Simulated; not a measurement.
## Au(100) / 1 layer MgO / Au(100): current against voltage

How much leaks through the barrier in Au(100) / 1 layer MgO / Au(100)?

Calculated with an electronic-structure code; plane-wave DFT, PBE+D3(BJ), PAW files; relaxation of a short slab with its lowest layers held; PAW set soft_1, in the first sound run; inputs show where later runs differ.

## Step 1: The starting structure

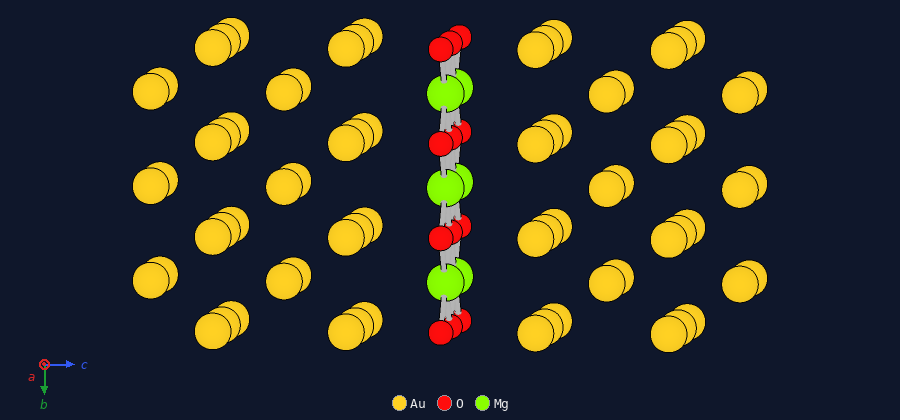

The cell as given, from the side, with the c axis across the page (gold yellow, oxygen red, magnesium green). 2×3×1 cells are drawn. Some periodic images of atoms are drawn too.

The cell holds 10 atoms: 8 Au, 1 O and 1 Mg. Its edges and angles: a = 2.884 Å, b = 2.884 Å, c = 33.035 Å, α = 90.0°, β = 90.0°, γ = 90.0°. It derives from MgO and Au. Vacuum lies along c.

## Step 2: Relaxing the junction's middle

The distances at the junction aren't known in advance. A short slab of four layers a side finds them cheaply; its lowest layers are held. D3(BJ) dispersion is added in case the barrier binds weakly; it also acts between the metal's atoms, where it tends to overbind.

The input, input.yaml:

```yaml
crystal:
  lattice:
    - [2.8837582304, 0.0, 0.0]
    - [0.0, 2.8837582304, 0.0]
    - [0.0, 0.0, 33.03475]
  atoms:
    - { symbol: Au, position: [0.5, 0.5, 0.1816269232] }
    - { symbol: Au, position: [0.0, 0.0, 0.2433535898] }
    - { symbol: Au, position: [0.5, 0.5, 0.3050802564] }
    - { symbol: Au, position: [0.0, 0.0, 0.366806923] }
    - { symbol: O, position: [0.0, 0.0, 0.4545932692] }
    - { symbol: Mg, position: [0.5, 0.5, 0.4545932692] }
    - { symbol: Au, position: [0.0, 0.0, 0.5423796154] }
    - { symbol: Au, position: [0.5, 0.5, 0.604106282] }
    - { symbol: Au, position: [0.0, 0.0, 0.6658329486] }
    - { symbol: Au, position: [0.5, 0.5, 0.7275596153] }
kpoints:
  mp_grid: { grid: [9, 9, 1] }
hamiltonian:
  xc: pbe
  dispersion: d3bj
  pseudopotentials: { kind: paw, paw: { folder: soft_1 } }
scf:
  occupations: { method: fermi_dirac, width: 0.1 }
relax:
  f_tol: 0.03
  max_steps: 80
  constraints: [{ sites: [0, 1] }]
output:
  write_potential: true
  write_density: true
  volumetric_format: npy
```

Launch:

```sh
$ dft run input.yaml --threads 4 --pin off --max-ram 15360MiB --backend cpu --events-out ev --progress --plain --runs-dir out
```

Numbers of over 12 decimals in the logs are rounded to 6 here.

The program printed:

```text
Warning: crystal.symmetry: narrowed to the stabiliser of the relax constraints — unitary ops 16 → 8; lowered at sites 0, 1, 8, 9 (the operations that carried what is held of a site onto what its image site leaves free; the constrained walk keeps no symmetry that its constraints do not admit)
Engine: dft, aarch64-unknown-linux-gnu
Pseudopotentials: kind: paw
Pseudopotential: Au, paw, valence charge 19, recommended cutoff 420 eV (normal), soft_1/Au.paw
Pseudopotential: O, paw, valence charge 6, recommended cutoff 420 eV (normal), soft_1/O.paw
Pseudopotential: Mg, paw, valence charge 10, recommended cutoff 420 eV (normal), soft_1/Mg.paw
Functional definition: PBE
  parameter kappa = 0.804
  parameter beta = 0.066725
  exchange = pbe_x(kappa = kappa, mu = beta*pi^2/3)
  correlation = pbe_c(beta = beta)
Crystal: 10 atoms, lattice volume = 274.719 Å³
Basis set: ecut = 420 eV, 5339 PW (Γ), exchange–correlation on 40×40×450 points (8 copies of the dense FFT grid, shifted against one another)
Bands: 101, of which v1, the nominal top of the filled ones, is band 84 counted from 1 (83 counted from 0)
Symmetry: 8 space group operations
k-points: 15 of 81
Non-local potential: Au, projectors of the file, l = 0: 3, l = 1: 2, l = 2: 2, l = 3: 1
Non-local potential: O, projectors of the file, l = 0: 2, l = 1: 2, l = 2: 1
Non-local potential: Mg, projectors of the file, l = 0: 3, l = 1: 2, l = 2: 1
PAW form: soft (Blöchl's): semilocal exchange-correlation on the pseudo side does not see the compensation charge
PAW one-centre angular grid: Au, 590 points (default); XC on 64 Gauss nodes
PAW one-centre angular grid: O, 110 points (default); XC on 64 Gauss nodes
PAW one-centre angular grid: Mg, 110 points (default); XC on 64 Gauss nodes
Initial density: superposition of atomic densities (neutral atoms: chi_scale 0, normalization atom)
Initial wavefunctions: pseudopotential atomic-orbital guess
Functional: x = pbe(κ = 0.804, μ = 0.219515), c = pbe(β = 0.066725)
SCF iter   1: F=—  HF=-107711.756737 eV  |F-HF|=—  |Δ(HF+E_count)|=         —  Δρ=7.52e-2  dr2=2.69e1  ethr=3.10e-3  ⟨swp⟩=6.6  Hψ=5995  notcnv=0  defer=44
preconditioner: auto → LDOS  [metal: Δε(μ)=0.084 eV  Ē_g=9.232 eV  σ=0.100 eV  W_gap=0.21  n_scr=78 (ndim 8)  ℏωp=22.0 eV  f_vac=0.365  D(μ)=3.70/eV (n_scr^D=16)  β→1.0]
SCF iter   2: F=—  HF=-107709.555035 eV  |F-HF|=—  |Δ(HF+E_count)|=    2.20e0  Δρ=7.34e-2  dr2=1.41e1  ethr=3.10e-3  ⟨swp⟩=3.9  Hψ=3579  notcnv=0  defer=105
SCF iter   3: F=—  HF=-107706.594353 eV  |F-HF|=—  |Δ(HF+E_count)|=    2.96e0  Δρ=1.42e-2  dr2=1.26e0  ethr=3.10e-3  ⟨swp⟩=3.3  Hψ=3164  notcnv=0  defer=96
SCF iter   4: F=—  HF=-107706.396020 eV  |F-HF|=—  |Δ(HF+E_count)|=   1.98e-1  Δρ=4.59e-3  dr2=1.02e-1  ethr=7.48e-4  ⟨swp⟩=2.0  Hψ=2286  notcnv=0  defer=109
SCF iter   5: F=—  HF=-107706.376750 eV  |F-HF|=—  |Δ(HF+E_count)|=   1.93e-2  Δρ=1.29e-3  dr2=5.64e-3  ethr=6.05e-5  ⟨swp⟩=2.0  Hψ=2259  notcnv=0  defer=109
SCF iter   6: F=—  HF=-107706.375657 eV  |F-HF|=—  |Δ(HF+E_count)|=   1.09e-3  Δρ=3.57e-4  dr2=4.19e-4  ethr=3.36e-6  ⟨swp⟩=2.2  Hψ=2350  notcnv=0  defer=107
SCF iter   7: F=—  HF=-107706.375761 eV  |F-HF|=—  |Δ(HF+E_count)|=   1.04e-4  Δρ=1.33e-4  dr2=8.33e-5  ethr=2.49e-7  ⟨swp⟩=2.2  Hψ=2136  notcnv=0  defer=107
SCF iter   8: F=-107706.375782 eV  HF=-107706.375786 eV  |F-HF|=4.61e-6  |Δ(HF+E_count)|=   2.55e-5  Δρ=3.88e-5  dr2=9.30e-6  ethr=1.34e-8  ⟨swp⟩=12.7  Hψ=14495  notcnv=0
SCF 1 converged in 8 iterations: F = -107706.375782 eV  dr2 = 9.30e-6
  greatest PAW one-centre occupation: 1.000 electrons in one spin orbital (limit 2), on the Au atom at site 3 (counted from 0), in its partial waves of l = 0
relax step   1: F+E_penalty+E_count = -107706.37578181 eV  Δ(F+E_penalty+E_count) = +0.000e0 eV  max|allowed force component| = 4.817e-1 eV/Å  Δτ_max = 0.0000 Å  (8 SCF iters, dr2 threshold 2.25e-5 eV, accepted)
Initial density: handed on by an earlier stage of this run
Initial wavefunctions: those handed on with the density
iter 1 solved again at ethr=2.02e-4 eV; its pass at ethr=3.10e-3 eV (dr2=3.40e-1 eV) is discarded
SCF iter   1: F=—  HF=-107706.515874 eV  |F-HF|=—  |Δ(HF+E_count)|=         —  Δρ=6.88e-3  dr2=3.38e-1  ethr=2.02e-4  ⟨swp⟩=1.2  Hψ=5789  notcnv=0  defer=86
preconditioner: auto → LDOS  [metal: Δε(μ)=0.099 eV  Ē_g=9.489 eV  σ=0.100 eV  W_gap=0.24  n_scr=78 (ndim 8)  ℏωp=22.0 eV  f_vac=0.362  D(μ)=2.12/eV (n_scr^D=12)  β→1.0]
SCF iter   2: F=—  HF=-107706.513474 eV  |F-HF|=—  |Δ(HF+E_count)|=   2.40e-3  Δρ=4.79e-3  dr2=2.35e-1  ethr=2.01e-4  ⟨swp⟩=2.0  Hψ=2494  notcnv=0  defer=86
SCF iter   3: F=—  HF=-107706.475323 eV  |F-HF|=—  |Δ(HF+E_count)|=   3.82e-2  Δρ=1.36e-3  dr2=8.52e-3  ethr=1.40e-4  ⟨swp⟩=2.0  Hψ=2548  notcnv=0  defer=104
SCF iter   4: F=—  HF=-107706.472913 eV  |F-HF|=—  |Δ(HF+E_count)|=   2.41e-3  Δρ=3.48e-4  dr2=3.99e-4  ethr=5.07e-6  ⟨swp⟩=3.1  Hψ=2694  notcnv=0  defer=104
SCF iter   5: F=—  HF=-107706.472889 eV  |F-HF|=—  |Δ(HF+E_count)|=   2.34e-5  Δρ=8.37e-5  dr2=3.36e-5  ethr=2.38e-7  ⟨swp⟩=2.3  Hψ=2213  notcnv=0  defer=104
SCF iter   6: F=-107706.472891 eV  HF=-107706.472894 eV  |F-HF|=2.50e-6  |Δ(HF+E_count)|=   4.12e-6  Δρ=2.76e-5  dr2=4.34e-6  ethr=8.63e-9  ⟨swp⟩=12.1  Hψ=14361  notcnv=0
SCF 2 converged in 6 iterations: F = -107706.472891 eV  dr2 = 4.34e-6
  greatest PAW one-centre occupation: 1.000 electrons in one spin orbital (limit 2), on the Au atom at site 2 (counted from 0), in its partial waves of l = 0
relax step   2: F+E_penalty+E_count = -107706.47289101 eV  Δ(F+E_penalty+E_count) = -9.711e-2 eV  max|allowed force component| = 1.316e-1 eV/Å  Δτ_max = 0.1946 Å  (6 SCF iters, dr2 threshold 1.45e-5 eV, accepted)
SCF iter   1: F=—  HF=-107706.565954 eV  |F-HF|=—  |Δ(HF+E_count)|=         —  Δρ=7.85e-3  dr2=2.59e-1  ethr=2.64e-3  ⟨swp⟩=5.5  Hψ=4169  notcnv=0  defer=79
preconditioner: auto → LDOS  [metal: Δε(μ)=0.120 eV  Ē_g=9.518 eV  σ=0.100 eV  W_gap=0.28  n_scr=78 (ndim 8)  ℏωp=22.0 eV  f_vac=0.367  D(μ)=2.13/eV (n_scr^D=12)  β→1.0]
SCF iter   2: F=—  HF=-107706.568959 eV  |F-HF|=—  |Δ(HF+E_count)|=   3.01e-3  Δρ=6.22e-3  dr2=2.48e-1  ethr=1.54e-4  ⟨swp⟩=2.4  Hψ=3047  notcnv=0  defer=109
SCF iter   3: F=—  HF=-107706.514316 eV  |F-HF|=—  |Δ(HF+E_count)|=   5.46e-2  Δρ=1.37e-3  dr2=7.19e-3  ethr=1.48e-4  ⟨swp⟩=2.1  Hψ=2368  notcnv=0  defer=109
SCF iter   4: F=—  HF=-107706.512564 eV  |F-HF|=—  |Δ(HF+E_count)|=   1.75e-3  Δρ=3.75e-4  dr2=5.87e-4  ethr=4.28e-6  ⟨swp⟩=3.0  Hψ=2749  notcnv=0  defer=109
SCF iter   5: F=—  HF=-107706.512144 eV  |F-HF|=—  |Δ(HF+E_count)|=   4.20e-4  Δρ=1.17e-4  dr2=4.89e-5  ethr=3.49e-7  ⟨swp⟩=2.1  Hψ=2216  notcnv=0  defer=108
SCF iter   6: F=—  HF=-107706.512137 eV  |F-HF|=—  |Δ(HF+E_count)|=   6.96e-6  Δρ=2.83e-5  dr2=3.19e-6  ethr=2.91e-8  ⟨swp⟩=2.0  Hψ=2242  notcnv=0  defer=108
SCF iter   7: F=-107706.512138 eV  HF=-107706.512138 eV  |F-HF|=6.44e-8  |Δ(HF+E_count)|=   4.39e-7  Δρ=7.38e-6  dr2=1.58e-7  ethr=6.44e-10  ⟨swp⟩=11.5  Hψ=11965  notcnv=0
SCF 3 converged in 7 iterations: F = -107706.512138 eV  dr2 = 1.58e-7
relax step   3: F+E_penalty+E_count = -107706.51213786 eV  Δ(F+E_penalty+E_count) = -3.925e-2 eV  max|allowed force component| = 5.263e-2 eV/Å  Δτ_max = 0.1947 Å  (7 SCF iters, dr2 threshold 1.08e-6 eV, accepted)
[...]
relax step   4: F+E_penalty+E_count = -107706.53607913 eV  Δ(F+E_penalty+E_count) = -2.394e-2 eV  max|allowed force component| = 2.514e-2 eV/Å  Δτ_max = 0.1954 Å  (8 SCF iters, accepted)
SCF iter   1: F=—  HF=-107706.591584 eV  |F-HF|=—  |Δ(HF+E_count)|=         —  Δρ=7.83e-3  dr2=2.02e-1  ethr=1.19e-3  ⟨swp⟩=6.3  Hψ=4336  notcnv=0  defer=98
preconditioner: auto → LDOS  [metal: Δε(μ)=0.120 eV  Ē_g=9.610 eV  σ=0.100 eV  W_gap=0.28  n_scr=78 (ndim 8)  ℏωp=22.0 eV  f_vac=0.377  D(μ)=2.24/eV (n_scr^D=12)  β→1.0]
SCF iter   2: F=—  HF=-107706.600873 eV  |F-HF|=—  |Δ(HF+E_count)|=   9.29e-3  Δρ=6.12e-3  dr2=2.34e-1  ethr=1.20e-4  ⟨swp⟩=2.2  Hψ=2937  notcnv=0  defer=108
SCF iter   3: F=—  HF=-107706.542969 eV  |F-HF|=—  |Δ(HF+E_count)|=   5.79e-2  Δρ=1.20e-3  dr2=6.12e-3  ethr=1.20e-4  ⟨swp⟩=2.0  Hψ=2334  notcnv=0  defer=108
SCF iter   4: F=—  HF=-107706.541675 eV  |F-HF|=—  |Δ(HF+E_count)|=   1.29e-3  Δρ=3.76e-4  dr2=5.65e-4  ethr=3.64e-6  ⟨swp⟩=3.0  Hψ=2841  notcnv=0  defer=108
SCF iter   5: F=—  HF=-107706.541602 eV  |F-HF|=—  |Δ(HF+E_count)|=   7.33e-5  Δρ=1.20e-4  dr2=5.42e-5  ethr=3.36e-7  ⟨swp⟩=2.1  Hψ=2112  notcnv=0  defer=108
SCF iter   6: F=—  HF=-107706.541219 eV  |F-HF|=—  |Δ(HF+E_count)|=   3.83e-4  Δρ=2.76e-5  dr2=3.24e-6  ethr=3.23e-8  ⟨swp⟩=2.0  Hψ=2253  notcnv=0  defer=109
SCF iter   7: F=—  HF=-107706.541219 eV  |F-HF|=—  |Δ(HF+E_count)|=   3.94e-7  Δρ=8.55e-6  dr2=2.43e-7  ethr=1.93e-9  ⟨swp⟩=2.5  Hψ=2235  notcnv=0  defer=109
SCF iter   8: F=-107706.541220 eV  HF=-107706.541220 eV  |F-HF|=7.54e-9  |Δ(HF+E_count)|=   9.67e-8  Δρ=2.31e-6  dr2=1.83e-8  ethr=5.95e-11  ⟨swp⟩=10.9  Hψ=10933  notcnv=0
SCF 5 converged in 8 iterations: F = -107706.541220 eV  dr2 = 1.83e-8
relax step   5: F+E_penalty+E_count = -107706.54121953 eV  Δ(F+E_penalty+E_count) = -5.140e-3 eV  max|allowed force component| = 1.146e-2 eV/Å  Δτ_max = 0.1450 Å  (8 SCF iters, accepted)
NSCF: frozen V_eff on 15 k-points
the band table was solved once a step of the walk had ended and its energy, with any forces and stress, was formed, with the checks that follow a solve (8145 applications of the Hamiltonian). They found nothing against the state; the energy, forces and stress were not computed again (output.eigenvalues in the input reference)
WARN: The output density's exchange-correlation potential varies sharply where the density is thin. Do not read a vacuum level from v_tot or v_xc, or from such a field of the output density. On a cell that repeats whose density bears no net charge and no dipole along the vacuum's axis use v_es (v_loc + v_h of the components); under efield.dipole_correction with no amplitude use v_es + v_field, which holds any externa [...]
SCF converged after 8 iterations
Free energy (F): -107706.541220 eV
Harris-Foulkes:  -107706.541220 eV  (|F-HF|=7.54e-9)
Internal energy: -107706.466684 eV  (E = F + TS)
E sigma→0 (E₀):  -107706.503952 eV
Entropy (-TS):   -0.074536 eV (-7.454 meV/atom)
Fermi energy:    8.622762 eV
--- Per-component energies (eV) ---
  E_band       = -3748.403273
  E_kinetic    = 4864.361170
  E_local      = -272868.462953  (includes V_loc(G=0)·N_el)
  E_nonlocal   = 1032.140013
  E_hartree    = 134348.778320
  E_xc         = -1819.482783
  E_vxc        = -2215.641608  (∫ρ·V_xc dr)
  E_paw        = -78317.691833  (= ΣΔE_a)
  E_vpaw       = -3258.368100  (= ΣTr[D̂ρ^β])
  E_aug_tail   = 0.014248  (compensation charges beyond the density's cutoff)
  E_ewald      = 105058.751751
  E_disp       = -4.874618  (pairwise vdW)
  E_smearing   = -0.074536  (= −TS)
  E_closure    = -0.000000  (closes the sum)
  Σ components = -107706.541220   (vs F -107706.541220, Δ=0.00e0)
--- Forces (eV/Å), atoms counted from 1 ---
  atom   1  Au    -0.00000000     0.00000000    -0.13388106
  atom   2  Au     0.00000000     0.00000000     0.13007516
  atom   3  Au     0.00000000     0.00000000    -0.00604492
  atom   4  Au    -0.00000000     0.00000000    -0.00357727
  atom   5  O      0.00000000     0.00000000    -0.00235738
  atom   6  Mg    -0.00000000     0.00000000     0.01146184
  atom   7  Au    -0.00000000     0.00000000    -0.00159535
  atom   8  Au    -0.00000000     0.00000000     0.00485376
  atom   9  Au     0.00000000     0.00000000    -0.00064101
  atom  10  Au    -0.00000000     0.00000000     0.00166415
  max |Σ_I F_I| component: 4.21e-5 eV/Å
--- Band table (eV; the first three rows and the last of 15) ---
  k-point 0: bands = [... 80 lower, 6.8510, 6.8663, 6.9043, 6.9043, 6.9366, 6.9366, 7.7871, 9.0092, ... 13 higher]
  k-point 1: bands = [... 80 lower, 6.7260, 6.7353, 6.7368, 6.9578, 6.9751, 7.2508, 8.3936, 9.4902, ... 13 higher]
  k-point 2: bands = [... 80 lower, 6.7009, 6.7498, 6.9091, 6.9127, 7.1603, 7.9497, 9.4707, 10.3329, ... 13 higher]
  k-point 14: bands = [... 80 lower, 9.8083, 9.8828, 11.2514, 11.3796, 11.6465, 11.6801, 13.0600, 13.1422, ... 13 higher]
--- Relaxed structure (5 steps of the walk, 5 accepted, 0 SCFs on fresh bases) ---
  F+E_penalty+E_count = -107706.54121953 eV   max|allowed force component| = 1.146e-2 eV/Å
  atoms:
    - { symbol: Au, position: [0.500000, 0.500000, 0.181627] }
    - { symbol: Au, position: [0.0, 0.0, 0.24335358981] }
    - { symbol: Au, position: [0.500000, 0.500000, 0.306298] }
    - { symbol: Au, position: [0, 0.0, 0.368885] }
    - { symbol: O, position: [0, 0.0, 0.446599] }
    - { symbol: Mg, position: [0.500000, 0.500000, 0.446482] }
    - { symbol: Au, position: [0, 0.0, 0.524377] }
    - { symbol: Au, position: [0.500000, 0.500000, 0.586988] }
    - { symbol: Au, position: [0, 0.0, 0.649919] }
    - { symbol: Au, position: [0.500000, 0.500000, 0.712575] }
```

The job ended after 64 s (4 threads of Arm Neoverse V1, shared host; peak memory 0.98 GiB; 4.1 min of CPU time).

The steps of the relaxation:

```csv
step,energy less that of the first step (eV),largest force component (eV/Å)
1,0.0000,0.4817
2,-0.0971,0.1316
3,-0.1364,0.0526
4,-0.1603,0.0251
5,-0.1654,0.0115
```

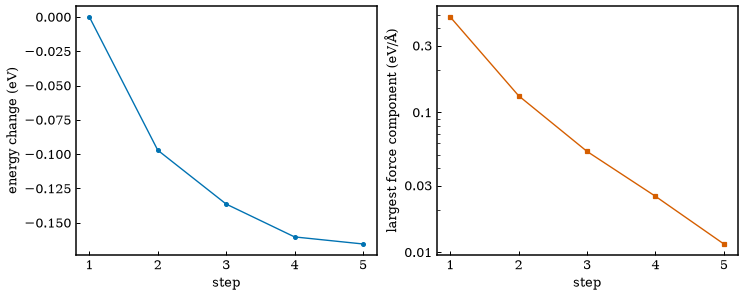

Energy and largest force along the relaxation.

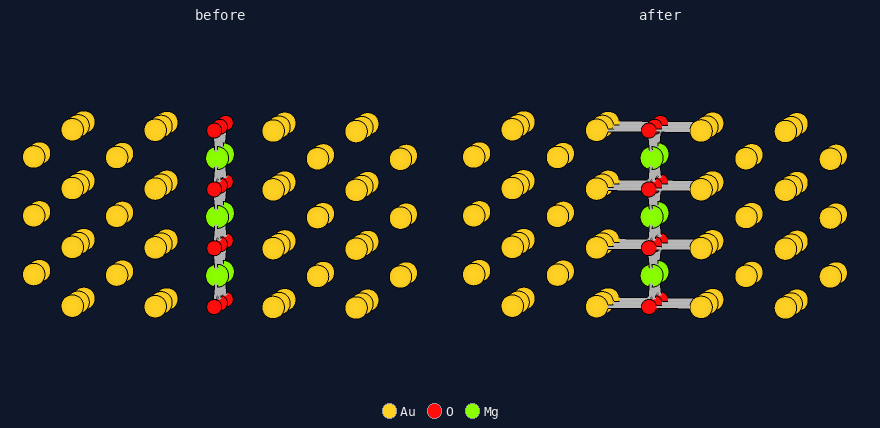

The structure before and after the relaxation, drawn at the same scale.

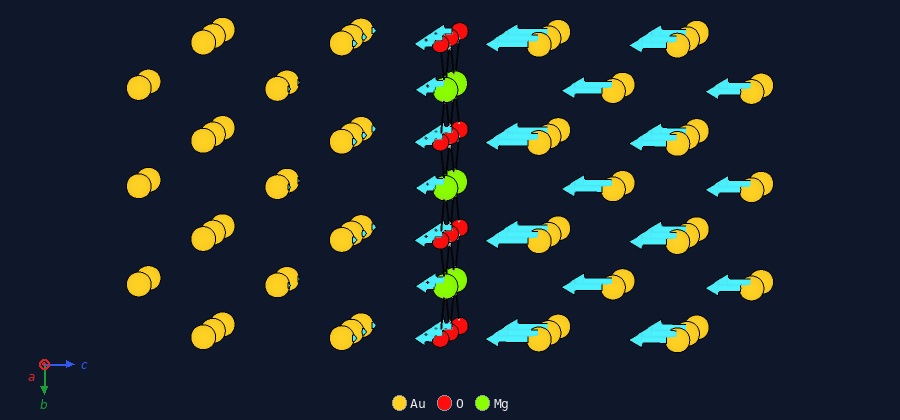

Displacements in the relaxation, exaggerated; the longest in the cell stands for 0.59 Å. 2×3×1 cells are drawn. Some periodic images of atoms are drawn too.

The atoms that moved most (Å):

```csv
atom,dx,dy,dz,length
Au7,0.000,0.000,-0.595,0.595
Au8,0.000,0.000,-0.566,0.566
Au9,0.000,0.000,-0.526,0.526
Au10,0.000,0.000,-0.495,0.495
Mg6,0.000,0.000,-0.268,0.268
O5,0.000,0.000,-0.264,0.264
Au4,0.000,0.000,0.069,0.069
Au3,0.000,0.000,0.040,0.040
```

The relaxed structure:

```cif
data_structure
_symmetry_space_group_name_H-M 'P 1'
_symmetry_Int_Tables_number 1
_cell_length_a 2.8838
_cell_length_b 2.8838
_cell_length_c 33.0348
_cell_angle_alpha 90.000
_cell_angle_beta 90.000
_cell_angle_gamma 90.000
_cell_volume 274.72
loop_
_atom_site_label
_atom_site_type_symbol
_atom_site_fract_x
_atom_site_fract_y
_atom_site_fract_z
_atom_site_occupancy
Au1 Au 0.50000 0.50000 0.18163 1
Au2 Au 0.00000 0.00000 0.24335 1
Au3 Au 0.50000 0.50000 0.30630 1
Au4 Au 0.00000 0.00000 0.36889 1
O5 O 0.00000 0.00000 0.44660 1
Mg6 Mg 0.50000 0.50000 0.44648 1
Au7 Au 0.00000 0.00000 0.52438 1
Au8 Au 0.50000 0.50000 0.58699 1
Au9 Au 0.00000 0.00000 0.64992 1
Au10 Au 0.50000 0.50000 0.71257 1
```

This step gave:

| Property | Result |
| --- | --- |
| free energy | -107706.5412 eV |
| energy at zero smearing | -107706.5040 eV |
| Fermi energy | 8.623 eV |

The largest force component on a free atom ends at 0.011 eV/Å, under the tolerance of 0.03, after 5 steps.

(Continued in part 2 of 2.)

[Logs are printed without paths, hosts, clocks, repeated set-up lines and the standing remarks that a program may print on its own settings, such as how far it seeks lower states.]

[Hosts, paths, dates, database ids (printed as entryN), source tags and the programs' standing remarks are cut or masked in the printed files.]
